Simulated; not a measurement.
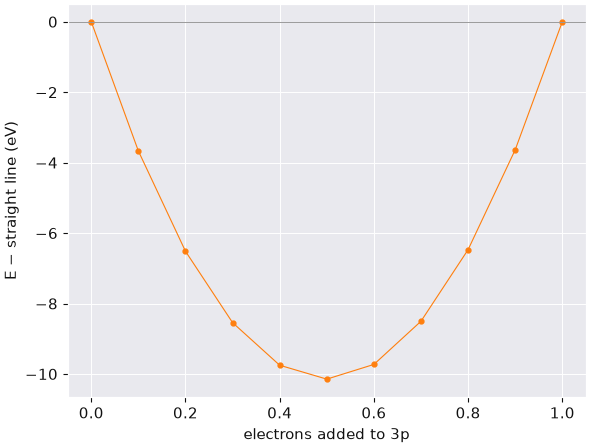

Method: Dirac Kohn-Sham, LDA (Slater exchange, Perdew-Wang correlation), spin-unpolarised, spherical densities, finite nucleus; computed with the in-house radial solver. The occupation of the 3p shell is varied from Th⁺ ([Ne] 3s2 3p5 3d10 4s2 4p6 4d10 4f14 5s2 5p6 5d10 6s2 6p6 6d2 7s2 (3p1/2: 2, 3p3/2: 3, 6d3/2: 2)) to Th ([Rn] 6d2 7s2 (6d3/2: 2)), with spherical fractional occupations. The plot shows the total energy less the straight line between the end points.

> Describe the curve.

The curve is convex (below the straight line), with the largest deviation among the points computed, −10.15 eV, at 0.5. The end points differ by 4012 eV, the energy to take the electron out. Convexity is the mark of the delocalisation error, which puts fractional charges too low; for p, d and f shells the spherical spreading of the fraction adds to it. The shell lies under occupied ones, so the straight line is a guide here rather than an exact condition.

Timing: 11 timed runs behind this took 0.19 to 0.2 s of wall time each (median 0.19 s), on one thread (processor not recorded).
